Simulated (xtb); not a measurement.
C$_{3}$H$_{5}$ClF$_{3}$NiP: geometry relaxation (part 2 of 4)

Continued. System: C$_{3}$H$_{5}$ClF$_{3}$NiP (Ni(allyl)Cl(PF3)). Method: GFN1-xTB (xtb 6.7.1 later snapshot). 

Geometry of the input (Å):
```
Ni 0.3123  -0.0950  -0.2122
C  -0.6357  0.7480  1.3211
C  0.6782  0.3627  1.6080
C  0.9981  -0.9709  1.3885
H  -1.4823  0.0001  1.4871
H  -0.9284  1.7419  1.3810
H  1.4310  1.0510  1.8073
H  0.3309  -1.7305  1.6630
H  2.0452  -1.2812  1.5782
Cl 1.0964  -1.5176  -1.5686
P  -0.6462  0.3088  -2.0473
F  0.1610  0.8537  -3.2055
F  -1.8963  1.4184  -2.2399
F  -1.6115  -0.7879  -2.8936
```

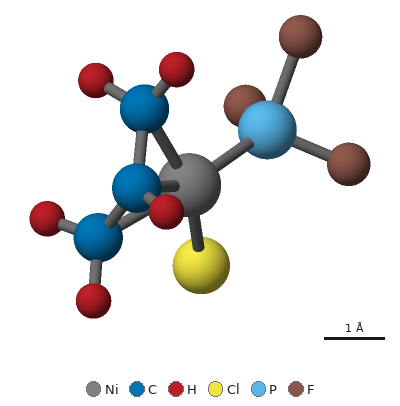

**Figure 1.** The input geometry (ball-and-stick view, seen at a tilt). Sticks mark near contacts.

### What the program printed, continued
```
 iter      E             dE          RMSdq      gap      omega  full diag
   1    -35.8093448 -0.358093E+02  0.138E-02    2.48       0.0  T
   2    -35.8093495 -0.476500E-05  0.403E-03    2.48       6.6  T
   3    -35.8093491  0.418912E-06  0.413E-03    2.48       6.5  T
   4    -35.8093499 -0.773683E-06  0.151E-03    2.48      17.7  T
   5    -35.8093499 -0.289005E-07  0.648E-04    2.48      41.2  T
   6    -35.8093499 -0.790538E-08  0.152E-04    2.48     175.5  T
   7    -35.8093499 -0.314472E-09  0.585E-05    2.48     456.9  T
     SCC iter.                  ...        0 min,  0.004 sec
     gradient                   ...        0 min,  0.007 sec
 * total energy  :   -35.6385256 Eh     change       -0.1236043E-03 Eh
   gradient norm :     0.0073634 Eh/α   predicted    -0.8787187E-04 ( -28.91%)
   displ. norm   :     0.0813474 α      lambda       -0.1188848E-03
   maximum displ.:     0.0508810 α      in ANC's #3, #4, #5, ...

........................................................................
.............................. CYCLE    8 ..............................
........................................................................

 iter      E             dE          RMSdq      gap      omega  full diag
   1    -35.8092723 -0.358093E+02  0.148E-02    2.48       0.0  T
   2    -35.8092782 -0.592806E-05  0.357E-03    2.48       7.5  T
   3    -35.8092781  0.137530E-06  0.284E-03    2.48       9.4  T
   4    -35.8092782 -0.160958E-06  0.190E-03    2.48      14.0  T
   5    -35.8092783 -0.118948E-06  0.718E-04    2.48      37.2  T
   6    -35.8092783 -0.148368E-07  0.170E-04    2.48     156.8  T
   7    -35.8092783 -0.271555E-09  0.576E-05    2.48     463.8  T
     SCC iter.                  ...        0 min,  0.004 sec
     gradient                   ...        0 min,  0.007 sec
 * total energy  :   -35.6386063 Eh     change       -0.8065519E-04 Eh
   gradient norm :     0.0052999 Eh/α   predicted    -0.5983724E-04 ( -25.81%)
   displ. norm   :     0.0547977 α      lambda       -0.5265856E-04
   maximum displ.:     0.0344114 α      in ANC's #3, #4, #5, ...

........................................................................
.............................. CYCLE    9 ..............................
........................................................................

 iter      E             dE          RMSdq      gap      omega  full diag
   1    -35.8086382 -0.358086E+02  0.100E-02    2.48       0.0  T
   2    -35.8086403 -0.212268E-05  0.310E-03    2.48       8.6  T
   3    -35.8086404 -0.305016E-07  0.182E-03    2.48      14.7  T
   4    -35.8086404  0.237309E-07  0.126E-03    2.48      21.2  T
   5    -35.8086403  0.488283E-07  0.125E-03    2.48      21.4  T
   6    -35.8086404 -0.936228E-07  0.141E-04    2.48     190.1  T
   7    -35.8086404 -0.123450E-09  0.331E-05    2.48     807.8  T
     SCC iter.                  ...        0 min,  0.004 sec
     gradient                   ...        0 min,  0.007 sec
 * total energy  :   -35.6386407 Eh     change       -0.3441758E-04 Eh
   gradient norm :     0.0027535 Eh/α   predicted    -0.2640741E-04 ( -23.27%)
   displ. norm   :     0.0297130 α      lambda       -0.1864207E-04
   maximum displ.:     0.0171059 α      in ANC's #1, #3, #4, ...

........................................................................
.............................. CYCLE   10 ..............................
........................................................................

 iter      E             dE          RMSdq      gap      omega  full diag
   1    -35.8082501 -0.358083E+02  0.571E-03    2.48       0.0  T
   2    -35.8082506 -0.465501E-06  0.232E-03    2.48      11.5  T
   3    -35.8082506 -0.363515E-07  0.128E-03    2.48      20.9  T
   4    -35.8082506  0.277205E-08  0.652E-04    2.48      41.0  T
   5    -35.8082506  0.227741E-07  0.831E-04    2.48      32.1  T
   6    -35.8082507 -0.366434E-07  0.977E-05    2.48     273.6  T
   7    -35.8082507 -0.362590E-10  0.120E-05    2.48    2228.9  T
     SCC iter.                  ...        0 min,  0.004 sec
     gradient                   ...        0 min,  0.007 sec
 * total energy  :   -35.6386535 Eh     change       -0.1275113E-04 Eh
   gradient norm :     0.0015682 Eh/α   predicted    -0.9328744E-05 ( -26.84%)
   displ. norm   :     0.0347027 α      lambda       -0.9469180E-05
   maximum displ.:     0.0239368 α      in ANC's #1, #3, #9, ...

........................................................................
.............................. CYCLE   11 ..............................
........................................................................

 iter      E             dE          RMSdq      gap      omega  full diag
   1    -35.8081039 -0.358081E+02  0.713E-03    2.48       0.0  T
   2    -35.8081046 -0.704056E-06  0.302E-03    2.48       8.8  T
   3    -35.8081047 -0.843209E-07  0.138E-03    2.48      19.4  T
   4    -35.8081047 -0.535067E-08  0.545E-04    2.48      49.0  T
   5    -35.8081047  0.299803E-07  0.818E-04    2.48      32.7  T
   6    -35.8081047 -0.358645E-07  0.127E-04    2.48     211.1  T
   7    -35.8081047 -0.210463E-10  0.163E-05    2.48    1635.8  T
     SCC iter.                  ...        0 min,  0.004 sec
     gradient                   ...        0 min,  0.007 sec
 * total energy  :   -35.6386610 Eh     change       -0.7539311E-05 Eh
   gradient norm :     0.0015630 Eh/α   predicted    -0.4738037E-05 ( -37.16%)
   displ. norm   :     0.0105299 α      lambda       -0.3112706E-05
   maximum displ.:     0.0068650 α      in ANC's #1, #3, #2, ...

........................................................................
.............................. CYCLE   12 ..............................
........................................................................

 iter      E             dE          RMSdq      gap      omega  full diag
   1    -35.8083429 -0.358083E+02  0.277E-03    2.48       0.0  T
   2    -35.8083429 -0.821825E-07  0.126E-03    2.48      21.2  T
   3    -35.8083429  0.117198E-07  0.929E-04    2.48      28.8  T
   4    -35.8083429 -0.187927E-08  0.745E-04    2.48      35.9  T
   5    -35.8083430 -0.286499E-07  0.204E-04    2.48     131.2  T
   6    -35.8083430 -0.792902E-09  0.492E-05    2.48     543.6  T
   7    -35.8083430 -0.822098E-11  0.984E-06    2.48    2714.7  T
     SCC iter.                  ...        0 min,  0.004 sec
     gradient                   ...        0 min,  0.007 sec
 * total energy  :   -35.6386644 Eh     change       -0.3431435E-05 Eh
   gradient norm :     0.0008109 Eh/α   predicted    -0.1556217E-05 ( -54.65%)
   displ. norm   :     0.0178328 α      lambda       -0.2303422E-05
   maximum displ.:     0.0114023 α      in ANC's #3, #1, #4, ...

........................................................................
.............................. CYCLE   13 ..............................
........................................................................

 iter      E             dE          RMSdq      gap      omega  full diag
   1    -35.8085206 -0.358085E+02  0.354E-03    2.49       0.0  T
   2    -35.8085207 -0.665042E-07  0.184E-03    2.49      14.5  T
   3    -35.8085206  0.128537E-07  0.130E-03    2.49      20.5  T
   4    -35.8085207 -0.154096E-07  0.992E-04    2.49      26.9  T
   5    -35.8085207 -0.557176E-07  0.204E-04    2.49     131.3  T
   6    -35.8085207 -0.669218E-09  0.708E-05    2.49     377.3  T
   7    -35.8085207 -0.296012E-10  0.114E-05    2.49    2343.8  T
     SCC iter.                  ...        0 min,  0.004 sec
     gradient                   ...        0 min,  0.007 sec
 * total energy  :   -35.6386665 Eh     change       -0.2058751E-05 Eh
   gradient norm :     0.0005008 Eh/α   predicted    -0.1152521E-05 ( -44.02%)
   displ. norm   :     0.0055076 α      lambda       -0.4178610E-06
   maximum displ.:     0.0032805 α      in ANC's #1, #3, #5, ...

........................................................................
.............................. CYCLE   14 ..............................
........................................................................

 iter      E             dE          RMSdq      gap      omega  full diag
   1    -35.8085258 -0.358085E+02  0.119E-03    2.49       0.0  T
   2    -35.8085258 -0.415328E-08  0.725E-04    2.49      36.9  T
   3    -35.8085258 -0.672031E-10  0.559E-04    2.49      47.8  T
   4    -35.8085259 -0.936812E-08  0.287E-04    2.49      93.2  T
   5    -35.8085259 -0.376666E-08  0.813E-05    2.49     328.8  T
   6    -35.8085259 -0.181217E-09  0.218E-05    2.49    1227.8  T
     SCC iter.                  ...        0 min,  0.003 sec
     gradient                   ...        0 min,  0.007 sec
 * total energy  :   -35.6386669 Eh     change       -0.4498150E-06 Eh
   gradient norm :     0.0003730 Eh/α   predicted    -0.2072980E-06 ( -53.91%)
   displ. norm   :     0.0052511 α      lambda       -0.3058771E-06
   maximum displ.:     0.0031092 α      in ANC's #1, #3, #5, ...

   *** GEOMETRY OPTIMIZATION CONVERGED AFTER 14 ITERATIONS ***

------------------------------------------------------------------------
 total energy gain   :        -0.0201919 Eh      -12.6706 kcal/mol
 total RMSD          :         0.1976794 a0        0.1046 Å
 total power (kW/mol):        -3.7866962 (step) -238.6392 (real)
------------------------------------------------------------------------

 ANCopt (total)                0 d,  0 h,  0 min,  0.222 sec
 optimizer setup                ...        0 min,  0.000 sec (  0.036%)
 model hessian                  ...        0 min,  0.001 sec (  0.378%)
 ANC generation                 ...        0 min,  0.000 sec (  0.120%)
 coordinate transformation      ...        0 min,  0.000 sec (  0.040%)
 single point calculation       ...        0 min,  0.218 sec ( 98.213%)
 optimization log               ...        0 min,  0.001 sec (  0.465%)
 hessian update                 ...        0 min,  0.000 sec (  0.040%)
 rational function              ...        0 min,  0.001 sec (  0.522%)

================
 final structure:
================
14
 xtb: 6.7.1
Ni           0.23730630705234       -0.26074309655364       -0.20680910054908
C           -0.66725724571439        0.69942981604650        1.26381049329815
C            0.65429877307952        0.36421978265858        1.59295183453383
C            1.02023723692579       -0.98496880161400        1.43559522609443
H           -1.47761719374234        0.02142520447660        1.52016646097216
H           -0.95765687191501        1.74321786836855        1.24551725167262
H            1.40966771128425        1.13665975977674        1.71824373772736
H            0.32185853317791       -1.76465710480786        1.73023854136658
H            2.05986280661949       -1.26188357310453        1.56598552782381
Cl           1.08956002265128       -1.49423917727111       -1.70351934198269
P           -0.69084291067157        0.31606161237923       -1.99829633237261
F            0.20148773665836        0.86989271489141       -3.18027215779604
F           -1.82000811466035        1.48108602535851       -2.12309707525979
F           -1.52812679074529       -0.76407103060499       -2.79336506552874

 Bond Distances (Angstroems)
 ---------------------------
Ni1-C2=1.9756        Ni1-C3=1.9503        Ni1-C4=1.9583        Ni1-Cl10=2.1185      Ni1-P11=2.0985       C2-Ni1=1.9756
C2-C3=1.4026         C2-H5=1.0872         C2-H6=1.0836         C3-Ni1=1.9503        C3-C2=1.4026         C3-C4=1.4068
C3-H7=1.0876         C4-Ni1=1.9583        C4-C3=1.4068         C4-H8=1.0874         C4-H9=1.0837         H5-C2=1.0872
H6-C2=1.0836         H7-C3=1.0876         H8-C4=1.0874         H9-C4=1.0837         Cl10-Ni1=2.1185      Cl10-P11=2.5562
P11-Ni1=2.0985       P11-Cl10=2.5562      P11-F12=1.5812       P11-F13=1.6272       P11-F14=1.5811       F12-P11=1.5812
F13-P11=1.6272       F14-P11=1.5811
 C  H  Rav=1.0859 sigma=0.0018  Rmin=1.0836  Rmax=1.0876     5
 C  C  Rav=1.4047 sigma=0.0021  Rmin=1.4026  Rmax=1.4068     2
 P  F  Rav=1.5965 sigma=0.0217  Rmin=1.5811  Rmax=1.6272     3
 Cl P  Rav=2.5562 sigma=0.0000  Rmin=2.5562  Rmax=2.5562     1
 Ni C  Rav=1.9614 sigma=0.0106  Rmin=1.9503  Rmax=1.9756     3
 Ni P  Rav=2.0985 sigma=0.0000  Rmin=2.0985  Rmax=2.0985     1
 Ni Cl Rav=2.1185 sigma=0.0000  Rmin=2.1185  Rmax=2.1185     1

 selected bond angles (degree)
 --------------------
C3-Ni1-C2= 41.86               C4-Ni1-C2= 74.84               C4-Ni1-C3= 42.19               Cl10-Ni1-C2=173.27
Cl10-Ni1-C3=138.81             Cl10-Ni1-C4=102.50             P11-Ni1-C2=107.42              P11-Ni1-C3=142.59
P11-Ni1-C4=173.97              P11-Ni1-Cl10= 74.62            C3-C2-Ni1= 68.11               H5-C2-Ni1=102.34
H5-C2-C3=119.86                H6-C2-Ni1=125.33               H6-C2-C3=119.12                H6-C2-H5=113.89
C2-C3-Ni1= 70.04               C4-C3-Ni1= 69.21               C4-C3-C2=116.62                H7-C3-Ni1=118.84
H7-C3-C2=120.78                H7-C3-C4=120.89                C3-C4-Ni1= 68.60               H8-C4-Ni1=103.63
H8-C4-C3=119.36                H9-C4-Ni1=125.37               H9-C4-C3=118.76                H9-C4-H8=113.60
P11-Cl10-Ni1= 52.33

 selected dihedral angles (degree)
 ---------------------------------
C3-C2-Ni1-C4= 32.01           C3-C2-Ni1-Cl10= 99.48         C3-C2-Ni1-P11=206.19          H5-C2-Ni1-C3=242.52
H5-C2-Ni1-C4=274.53           H5-C2-Ni1-Cl10=342.00         H5-C2-Ni1-P11= 88.71          H6-C2-Ni1-C3=110.98
H6-C2-Ni1-C4=142.99           H6-C2-Ni1-Cl10=210.46         H6-C2-Ni1-P11=317.17          C2-C3-Ni1-C4=229.62
C2-C3-Ni1-Cl10=190.11         C2-C3-Ni1-P11= 43.88          C4-C3-Ni1-C2=130.38           C4-C3-Ni1-Cl10=320.49
C4-C3-Ni1-P11=174.26          H7-C3-Ni1-C2=245.07           H7-C3-Ni1-C4=114.70           H7-C3-Ni1-Cl10= 75.19
H7-C3-Ni1-P11=288.95          Ni1-C3-C2-H5= 92.00           Ni1-C3-C2-H6=240.69           C4-C3-C2-Ni1=307.19
C4-C3-C2-H5= 39.19            C4-C3-C2-H6=187.88            H7-C3-C2-Ni1=112.40           H7-C3-C2-H5=204.39
H7-C3-C2-H6=353.08            C3-C4-Ni1-C2=328.22           C3-C4-Ni1-Cl10=154.59         C3-C4-Ni1-P11=215.38
H8-C4-Ni1-C2= 84.76           H8-C4-Ni1-C3=116.54           H8-C4-Ni1-Cl10=271.13         H8-C4-Ni1-P11=331.92
H9-C4-Ni1-C2=217.39           H9-C4-Ni1-C3=249.17           H9-C4-Ni1-Cl10= 43.76         H9-C4-Ni1-P11=104.56
Ni1-C4-C3-C2= 53.22           Ni1-C4-C3-H7=248.03           H8-C4-C3-Ni1=265.99           H8-C4-C3-C2=319.21
H8-C4-C3-H7=154.02            H9-C4-C3-Ni1=119.62           H9-C4-C3-C2=172.83            H9-C4-C3-H7=  7.65
P11-Cl10-Ni1-C2=108.60        P11-Cl10-Ni1-C3=200.50        P11-Cl10-Ni1-C4=174.55
           -------------------------------------------------
          |                Final Singlepoint                |
           -------------------------------------------------

          ...................................................
          :                      SETUP                      :
          :.................................................:
          :  # basis functions                  64          :
          :  # atomic orbitals                  61          :
          :  # shells                           31          :
          :  # electrons                        60          :
          :  # halogen bonds                     1          :
          :  max. iterations                   250          :
          :  Hamiltonian                  GFN1-xTB          :
          :  restarted?                      false          :
          :  GBSA solvation                  false          :
          :  PC potential                    false          :
          :  electronic temp.          300.0000000     K    :
          :  accuracy                    1.0000000          :
          :  -> integral cutoff          0.2500000E+02      :
          :  -> integral neglect         0.1000000E-07      :
          :  -> SCF convergence          0.1000000E-05 Eh   :
          :  -> wf. convergence          0.2000000E-04 e    :
          :  Broyden damping             0.4000000          :
          :  net charge                          0          :
          :  unpaired electrons                  0          :
          ...................................................

 iter      E             dE          RMSdq      gap      omega  full diag
   1    -35.8085259 -0.358085E+02  0.348E-06    2.49       0.0  T
   2    -35.8085259 -0.710543E-14  0.135E-06    2.49   19842.9  T
   3    -35.8085259  0.284217E-13  0.111E-06    2.49   24004.1  T

   *** convergence criteria satisfied after 3 iterations ***
```

The xtb run behind this (14 atoms in its input) took 0.28 s of wall time on one thread of Arm Neoverse V1. Command: `xtb geom.xyz --gfn 1 --input xtb.inp --opt tight -P 1 > run.log 2> xtb.err`. The host was shared, so the time is rough.
